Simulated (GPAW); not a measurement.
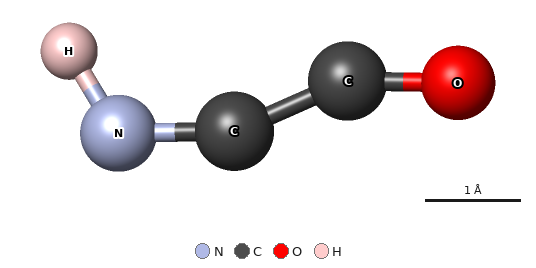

Fig. 1: The structure (ball-and-stick view, seen at a tilt). Bond lengths as drawn: C–C 1.31 Å, C–N 1.23 Å, C–O 1.17 Å and H–N 1.02 Å.

## Property calculation of C₂HNO

The run: property calculation of C₂HNO. Method and program: AM05/dzp, scalar-relativistic datasets (GPAW 26.7.0).

The geometry comes from this level: GFN2-xTB.

The input (calc.py):
```python
import numpy as np
from ase.io.zmatrix import parse_zmatrix
from ase.units import Debye
from gpaw import GPAW, setup_paths
from gpaw.atom.configurations import parameters
from gpaw.atom.generator import Generator
from gpaw.utilities.adjust_cell import adjust_cell

zmat = """
N
C 1 r2
C 2 r3 1 a3
O 3 r4 2 a4 1 d4
H 1 r5 2 a5 3 d5
"""
values = dict(r2=1.229687, r3=1.307573, a3=156.97718, r4=1.174005, a4=154.98463, d4=179.67567, r5=1.021988, a5=120.69993, d5=0.04749)
system = parse_zmatrix(zmat, defs=values)
adjust_cell(system, 4.0, h=0.18)

for symbol in ["C", "H", "N", "O"]:
    Generator(symbol, xcname="AM05", scalarrel=True, nofiles=True, txt=None).run(**parameters[symbol])
setup_paths.insert(0, ".")

dft = GPAW(mode="lcao", maxiter=100, basis="dzp", xc="AM05", h=0.18, txt="-")
system.calc = dft

energy = system.get_potential_energy()
print(f"Energy                  {energy:.5f} eV")
dipole = system.get_dipole_moment() / Debye
print(f"Dipole = {np.linalg.norm(dipole):.3f} D")
```

Command:
```bash
python3 calc.py
```

Log:
```
__  _  _
 | _ |_)|_||  |
 |__||  | ||/\| - 26.7.0

units:  Angstrom and eV
cores:  1
OpenMP: False

Versions:
  Python: 3.12.14
  ASE:    3.29.0
  Numpy:  2.5.5
  Scipy:  1.18.1
  Libxc:  7.0.0

        _gpaw.cpython-312-aarch64-linux-gnu.so

Input parameters:
  mode=LCAO(),
  basis={'default': 'dzp'},
  h=0.18,
  maxiter=100,
  xc=XC(name='AM05')
       .-----------------------------.
      /|                             |
     / |                             |
    /  |                             |
   /   |                             |
  /    |                             |
 *     |                             |
 |     |                             |
 |     |      H      C  O            |
 |     |       N  C                  |
 |     |                             |
 |     .-----------------------------.
 |    /                             /
 |   /                             /
 |  /                             /
 | /                             /
 |/                             /
 *-----------------------------*

Atoms  # Å, Bohr magnetons
|   | symbol |        x |        y |        z |    initial magnetic moments |
|---|--------|----------|----------|----------|-----------------------------|
| 0 |      N | 4.577682 | 4.240620 | 4.318959 | ( 0.0000,  0.0000,  0.0000) |
| 1 |      C | 5.807369 | 4.240620 | 4.318959 | ( 0.0000,  0.0000,  0.0000) |
| 2 |      C | 7.010793 | 4.752009 | 4.318959 | ( 0.0000,  0.0000,  0.0000) |
| 3 |      O | 8.184085 | 4.711197 | 4.321769 | ( 0.0000,  0.0000,  0.0000) |
| 4 |      H | 4.055915 | 5.119380 | 4.318231 | ( 0.0000,  0.0000,  0.0000) |

Unit cell  # Å
| periodic |         x |        y |        z |   lengths |    angles |
|----------|-----------|----------|----------|-----------|-----------|
|       no | 12.240000 | 0.000000 | 0.000000 | 12.240000 | 90.000000 |
|       no |  0.000000 | 9.360000 | 0.000000 |  9.360000 | 90.000000 |
|       no |  0.000000 | 0.000000 | 8.640000 |  8.640000 | 90.000000 |

Number of symmetries: 1
Symmetry operations  # r_c * U_cc + t_c -> r_c
|   | kind |            matrix            |
|---|------|------------------------------|
| 0 |  E   |  1, 0, 0,  0, 1, 0,  0, 0, 1 |

BZ-sampling:
  Number of BZ points: 1
  Number of IBZ points: 1

  Monkhorst-Pack size: [1, 1, 1]
  Monkhorst-Pack shift: [0, 0, 0]

K-points  # in reciprocal-cell coordinates
|   |                                coordinates |     weight |
|---|--------------------------------------------|------------|
| 0 | (  0.00000000,   0.00000000,   0.00000000) | 1.00000000 |

basis functions: 57
Spin-components: 1 (collinear spins)
Bands:           16
Projectors:      23
Spin-degeneracy: 2
Datatype:        <class 'float'>

  Storage: CPU
  Wave functions: 7_296 bytes (7_296 per core)

Parallelization:
  kpt:    1
  domain: 1
  band:   1

Density:
  Valence electrons: 20.0
  Components: 1
  Grid points: [68 52 48]
  Charge: 0.0  # |e|

Potential:
  Grid points: [68 52 48]

species:
  N:
    name:    Nitrogen
    Z:       7.0
    valence: 5
    core:    2
    charge:  0.0  # [|e|]
    file:    N.AM05
    compensation charges:
      type: gauss
      rc: 0.18  # [Å]
      lmax: 2
    cutoffs:
      filter: 1.11  # [Å]
      core: 0.96  # [Å]
    projectors
    | kind |    occ | energy [eV] | rcut [Å] |
    |------|--------|-------------|----------|
    |   2s |  2.000 |     -18.394 |    0.603 |
    |   2p |  3.000 |      -7.016 |    0.529 |
    |    s |        |       8.817 |    0.603 |
    |    p |        |      20.196 |    0.529 |
    |    d |        |       0.000 |    0.577 |

    LCAO basis set for N:
      Name: dzp
      File: N.dzp.basis.gz
      Number of radial functions: 5
      Number of spherical harmonics: 13
        l=0, rc=4.8594 Bohr: 2s-sz confined orbital
        l=1, rc=6.0625 Bohr: 2p-sz confined orbital
        l=0, rc=2.6094 Bohr: 2s-dz split-valence wave
        l=1, rc=3.2656 Bohr: 2p-dz split-valence wave
        l=2, rc=6.0625 Bohr: d-type Gaussian polarization
      Number of RI-basis functions 0

  C:
    name:    Carbon
    Z:       6.0
    valence: 4
    core:    2
    charge:  0.0  # [|e|]
    file:    C.AM05
    compensation charges:
      type: gauss
      rc: 0.20  # [Å]
      lmax: 2
    cutoffs:
      filter: 1.14  # [Å]
      core: 1.14  # [Å]
    projectors
    | kind |    occ | energy [eV] | rcut [Å] |
    |------|--------|-------------|----------|
    |   2s |  2.000 |     -13.603 |    0.635 |
    |   2p |  2.000 |      -5.213 |    0.635 |
    |    s |        |      13.608 |    0.635 |
    |    p |        |      21.998 |    0.635 |
    |    d |        |       0.000 |    0.635 |

    LCAO basis set for C:
      Name: dzp
      File: C.dzp.basis.gz
      Number of radial functions: 5
      Number of spherical harmonics: 13
        l=0, rc=5.5469 Bohr: 2s-sz confined orbital
        l=1, rc=6.6719 Bohr: 2p-sz confined orbital
        l=0, rc=3.0312 Bohr: 2s-dz split-valence wave
        l=1, rc=3.7500 Bohr: 2p-dz split-valence wave
        l=2, rc=6.6719 Bohr: d-type Gaussian polarization
      Number of RI-basis functions 0

  O:
    name:    Oxygen
    Z:       8.0
    valence: 6
    core:    2
    charge:  0.0  # [|e|]
    file:    O.AM05
    compensation charges:
      type: gauss
      rc: 0.21  # [Å]
      lmax: 2
    cutoffs:
      filter: 1.17  # [Å]
      core: 0.83  # [Å]
    projectors
    | kind |    occ | energy [eV] | rcut [Å] |
    |------|--------|-------------|----------|
    |   2s |  2.000 |     -23.729 |    0.688 |
    |   2p |  4.000 |      -8.955 |    0.598 |
    |    s |        |       3.482 |    0.688 |
    |    p |        |      18.256 |    0.598 |
    |    d |        |       0.000 |    0.619 |

    LCAO basis set for O:
      Name: dzp
      File: O.dzp.basis.gz
      Number of radial functions: 5
      Number of spherical harmonics: 13
        l=0, rc=4.3438 Bohr: 2s-sz confined orbital
        l=1, rc=5.3906 Bohr: 2p-sz confined orbital
        l=0, rc=2.2969 Bohr: 2s-dz split-valence wave
        l=1, rc=2.8906 Bohr: 2p-dz split-valence wave
        l=2, rc=5.3906 Bohr: d-type Gaussian polarization
      Number of RI-basis functions 0

  H:
    name:    Hydrogen
    Z:       1.0
    valence: 1
    core:    0
    charge:  0.0  # [|e|]
    file:    H.AM05
    compensation charges:
      type: gauss
      rc: 0.15  # [Å]
      lmax: 2
    cutoffs:
      filter: 0.85  # [Å]
      core: 0.53  # [Å]
    projectors
    | kind |    occ | energy [eV] | rcut [Å] |
    |------|--------|-------------|----------|
    |   1s |  1.000 |      -6.332 |    0.476 |
    |    s |        |      20.879 |    0.476 |
    |    p |        |       0.000 |    0.476 |

    LCAO basis set for H:
      Name: dzp
      File: H.dzp.basis.gz
      Number of radial functions: 3
      Number of spherical harmonics: 5
        l=0, rc=6.4219 Bohr: 1s-sz confined orbital
        l=0, rc=3.6094 Bohr: 1s-dz split-valence wave
        l=1, rc=6.4219 Bohr: p-type Gaussian polarization
      Number of RI-basis functions 0

Reference energy: -5556.281609  # eV

eigensolver:
  <gpaw.new.lcao.eigensolver.LCAOEigensolver object at 0xef4c54295250>
density mixing:
  MSR1-Mixer
  Pratt-step length: 0.05
  Maximum mixing coefficient: 0.75
  Old densities: 10
  SVD Regularization: 0.005
  Good broyden scale: 1.0
  Trust region scale: 1.0
  Backstep threshold: 4.0
  History deletion threshold: 6.0
  Fourier metric: weight=20.0, sigma=0.015

occupation numbers:
  # Zero width

FastPoissonSolver using
    Stencil: 6*3+1=19 point O(h^6) finite-difference Laplacian
    FFT axes: []
    FST axes: [np.int64(2), np.int64(1), np.int64(0)]

xc functional:
  name: AM05 with 2 nearest neighbor stencil
interpolation: tri-quintic # 5. degree polynomial

       .-----------------------------.
      /|                             |
     / |                             |
    /  |                             |
   /   |                             |
  /    |                             |
 *     |                             |
 |     |                             |
 |     |      H      C  O            |
 |     |       N  C                  |
 |     |                             |
 |     .-----------------------------.
 |    /                             /
 |   /                             /
 |  /                             /
 | /                             /
 |/                             /
 *-----------------------------*

Atoms  # Å, Bohr magnetons
|   | symbol |        x |        y |        z |    initial magnetic moments |
|---|--------|----------|----------|----------|-----------------------------|
| 0 |      N | 4.577682 | 4.240620 | 4.318959 | ( 0.0000,  0.0000,  0.0000) |
| 1 |      C | 5.807369 | 4.240620 | 4.318959 | ( 0.0000,  0.0000,  0.0000) |
| 2 |      C | 7.010793 | 4.752009 | 4.318959 | ( 0.0000,  0.0000,  0.0000) |
| 3 |      O | 8.184085 | 4.711197 | 4.321769 | ( 0.0000,  0.0000,  0.0000) |
| 4 |      H | 4.055915 | 5.119380 | 4.318231 | ( 0.0000,  0.0000,  0.0000) |

Unit cell  # Å
| periodic |         x |        y |        z |   lengths |    angles |
|----------|-----------|----------|----------|-----------|-----------|
|       no | 12.240000 | 0.000000 | 0.000000 | 12.240000 | 90.000000 |
|       no |  0.000000 | 9.360000 | 0.000000 |  9.360000 | 90.000000 |
|       no |  0.000000 | 0.000000 | 8.640000 |  8.640000 | 90.000000 |

Number of symmetries: 1
Symmetry operations  # r_c * U_cc + t_c -> r_c
|   | kind |            matrix            |
|---|------|------------------------------|
| 0 |  E   |  1, 0, 0,  0, 1, 0,  0, 0, 1 |

BZ-sampling:
  Number of BZ points: 1
  Number of IBZ points: 1

  Monkhorst-Pack size: [1, 1, 1]
  Monkhorst-Pack shift: [0, 0, 0]

K-points  # in reciprocal-cell coordinates
|   |                                coordinates |     weight |
|---|--------------------------------------------|------------|
| 0 | (  0.00000000,   0.00000000,   0.00000000) | 1.00000000 |

basis functions: 57
Spin-components: 1 (collinear spins)
Bands:           16
Projectors:      23
Spin-degeneracy: 2
Datatype:        <class 'float'>

  Storage: CPU
  Wave functions: 7_296 bytes (7_296 per core)

Parallelization:
  kpt:    1
  domain: 1
  band:   1

Density:
  Valence electrons: 20.0
  Components: 1
  Grid points: [68 52 48]
  Charge: 0.0  # |e|

Potential:
  Grid points: [68 52 48]

species:
  N:
    name:    Nitrogen
    Z:       7.0
    valence: 5
    core:    2
    charge:  0.0  # [|e|]
    file:    N.AM05
    compensation charges:
      type: gauss
      rc: 0.18  # [Å]
      lmax: 2
    cutoffs:
      filter: 1.11  # [Å]
      core: 0.96  # [Å]
    projectors
    | kind |    occ | energy [eV] | rcut [Å] |
    |------|--------|-------------|----------|
    |   2s |  2.000 |     -18.394 |    0.603 |
    |   2p |  3.000 |      -7.016 |    0.529 |
    |    s |        |       8.817 |    0.603 |
    |    p |        |      20.196 |    0.529 |
    |    d |        |       0.000 |    0.577 |

    LCAO basis set for N:
      Name: dzp
      File: N.dzp.basis.gz
      Number of radial functions: 5
      Number of spherical harmonics: 13
        l=0, rc=4.8594 Bohr: 2s-sz confined orbital
        l=1, rc=6.0625 Bohr: 2p-sz confined orbital
        l=0, rc=2.6094 Bohr: 2s-dz split-valence wave
        l=1, rc=3.2656 Bohr: 2p-dz split-valence wave
        l=2, rc=6.0625 Bohr: d-type Gaussian polarization
      Number of RI-basis functions 0

  C:
    name:    Carbon
    Z:       6.0
    valence: 4
    core:    2
    charge:  0.0  # [|e|]
    file:    C.AM05
    compensation charges:
      type: gauss
      rc: 0.20  # [Å]
      lmax: 2
    cutoffs:
      filter: 1.14  # [Å]
      core: 1.14  # [Å]
    projectors
    | kind |    occ | energy [eV] | rcut [Å] |
    |------|--------|-------------|----------|
    |   2s |  2.000 |     -13.603 |    0.635 |
    |   2p |  2.000 |      -5.213 |    0.635 |
    |    s |        |      13.608 |    0.635 |
    |    p |        |      21.998 |    0.635 |
    |    d |        |       0.000 |    0.635 |

    LCAO basis set for C:
      Name: dzp
      File: C.dzp.basis.gz
      Number of radial functions: 5
      Number of spherical harmonics: 13
        l=0, rc=5.5469 Bohr: 2s-sz confined orbital
        l=1, rc=6.6719 Bohr: 2p-sz confined orbital
        l=0, rc=3.0312 Bohr: 2s-dz split-valence wave
        l=1, rc=3.7500 Bohr: 2p-dz split-valence wave
        l=2, rc=6.6719 Bohr: d-type Gaussian polarization
      Number of RI-basis functions 0

  O:
    name:    Oxygen
    Z:       8.0
    valence: 6
    core:    2
    charge:  0.0  # [|e|]
    file:    O.AM05
    compensation charges:
      type: gauss
      rc: 0.21  # [Å]
      lmax: 2
    cutoffs:
      filter: 1.17  # [Å]
      core: 0.83  # [Å]
    projectors
    | kind |    occ | energy [eV] | rcut [Å] |
    |------|--------|-------------|----------|
    |   2s |  2.000 |     -23.729 |    0.688 |
    |   2p |  4.000 |      -8.955 |    0.598 |
    |    s |        |       3.482 |    0.688 |
    |    p |        |      18.256 |    0.598 |
    |    d |        |       0.000 |    0.619 |

    LCAO basis set for O:
      Name: dzp
      File: O.dzp.basis.gz
      Number of radial functions: 5
      Number of spherical harmonics: 13
        l=0, rc=4.3438 Bohr: 2s-sz confined orbital
        l=1, rc=5.3906 Bohr: 2p-sz confined orbital
        l=0, rc=2.2969 Bohr: 2s-dz split-valence wave
        l=1, rc=2.8906 Bohr: 2p-dz split-valence wave
        l=2, rc=5.3906 Bohr: d-type Gaussian polarization
      Number of RI-basis functions 0

  H:
    name:    Hydrogen
    Z:       1.0
    valence: 1
    core:    0
    charge:  0.0  # [|e|]
    file:    H.AM05
    compensation charges:
      type: gauss
      rc: 0.15  # [Å]
      lmax: 2
    cutoffs:
      filter: 0.85  # [Å]
      core: 0.53  # [Å]
    projectors
    | kind |    occ | energy [eV] | rcut [Å] |
    |------|--------|-------------|----------|
    |   1s |  1.000 |      -6.332 |    0.476 |
    |    s |        |      20.879 |    0.476 |
    |    p |        |       0.000 |    0.476 |

    LCAO basis set for H:
      Name: dzp
      File: H.dzp.basis.gz
      Number of radial functions: 3
      Number of spherical harmonics: 5
        l=0, rc=6.4219 Bohr: 1s-sz confined orbital
        l=0, rc=3.6094 Bohr: 1s-dz split-valence wave
        l=1, rc=6.4219 Bohr: p-type Gaussian polarization
      Number of RI-basis functions 0

Reference energy: -5556.281609  # eV

eigensolver:
  <gpaw.new.lcao.eigensolver.LCAOEigensolver object at 0xef4c541b09b0>
density mixing:
  MSR1-Mixer
  Pratt-step length: 0.05
  Maximum mixing coefficient: 0.75
  Old densities: 10
  SVD Regularization: 0.005
  Good broyden scale: 1.0
  Trust region scale: 1.0
  Backstep threshold: 4.0
  History deletion threshold: 6.0
  Fourier metric: weight=20.0, sigma=0.015

occupation numbers:
  # Zero width

FastPoissonSolver using
    Stencil: 6*3+1=19 point O(h^6) finite-difference Laplacian
    FFT axes: []
    FST axes: [np.int64(2), np.int64(1), np.int64(0)]

xc functional:
  name: AM05 with 2 nearest neighbor stencil
interpolation: tri-quintic # 5. degree polynomial

Initialization done in: 3.108 s

convergence criteria:
- Maximum [total energy] change in last 3 cyles: 0.0005 eV / valence electron
- Maximum integral of absolute [dens]ity change: 0.0001 electrons / valence electron
- Maximum integral of absolute [eigenst]ate change: 4e-08 eV^2 / valence electron
maximum number of iterations: 100

SCF iterations
|iter     |     time |      energy | eigst |  dens |
|---------|----------|-------------|-------|-------|
|iter:   1| 00:00:03 |  -33.187752 |      c|       |
|iter:   2| 00:00:03 |  -32.979240 |      c| -0.89 |
|iter:   3| 00:00:04 |  -32.283299 |      c| -0.93 |
|iter:   4| 00:00:04 |  -32.237872 |      c| -1.40 |
|iter:   5| 00:00:05 |  -32.216438 |      c| -1.84 |
|iter:   6| 00:00:06 |  -32.214787 |      c| -2.21 |
|iter:   7| 00:00:06 |  -32.214386c|      c| -2.54 |
|iter:   8| 00:00:07 |  -32.214388c|      c| -3.21 |
|iter:   9| 00:00:08 |  -32.214388c|      c| -3.74 |
|iter:  10| 00:00:08 |  -32.214388c|      c| -4.24c|

Converged in 10 steps
SCF loop duration: 5.529 s (0.553 s/step)
Energy contributions relative to reference atoms: (reference = -5556.281609)

Energy contributions:
  Kinetic:          35.132408
  Coulomb:         -34.993094
  Zero:              0.602848
  External:          0.000000
  Xc:              -32.956551
  Entropy:           0.000000
  Spinorbit:         0.000000
  ----------------------------
  Free energy:     -32.214388
  Extrapolated:    -32.214388

dipole moment: (-0.254896, 0.302493, -0.000856)  # |e|*Ang

Fermi level: -4.452
Eigenvalues  # (at kpt = [0.000, 0.000, 0.000])
| band index |      eig [eV] | occ [0-2] |
|------------|---------------|-----------|
|          0 |       -27.746 |     2.000 |
|        ... |               |           |
|          2 |       -18.326 |     2.000 |
|          3 |       -14.219 |     2.000 |
|          4 |       -12.188 |     2.000 |
|          5 |       -11.321 |     2.000 |
|          6 |       -10.813 |     2.000 |
|          7 |        -9.086 |     2.000 |
|          8 |        -8.578 |     2.000 |
|          9 |        -4.760 |     2.000 |
|         10 |        -4.144 |     0.000 |
|         11 |        -0.298 |     0.000 |
|         12 |         1.956 |     0.000 |
|         13 |         2.462 |     0.000 |
|         14 |         4.616 |     0.000 |
|         15 |         9.099 |     0.000 |

Gap: 0.616 eV
Transition (v -> c):
  (s=0, k=0, n=9, [0.00, 0.00, 0.00]) -> (s=0, k=0, n=10, [0.00, 0.00, 0.00])
No difference between direct/indirect transitions
vacuum-level: 0.000  # V
Energy                  -32.21439 eV
Dipole = 1.900 D
```

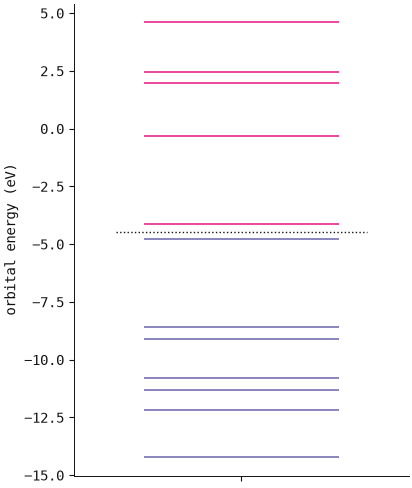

Fig. 2: Orbital energies near the frontier; the dotted line parts filled from empty levels, and levels within 0.02 eV of each other stand side by side. Highest filled −4.76 eV, lowest empty −4.14 eV, 0.62 eV apart.

Summary:

| quantity | value |
| --- | --- |
| outcome | converged |
| energy relative to the program's reference atoms | −32.2144 eV |
| basis functions | 57 |
| HOMO | −4.76 eV |
| LUMO | −4.14 eV |
| dipole moment | 1.90 D |
| hardware | 1 thread of Arm Neoverse V2, 24 GiB of memory available, shared host |
| wall time | 9.8 s |
| peak memory | 0.45 GiB |

Notes:

Further notes kept with the run: datasets made with stock radii, not tested.
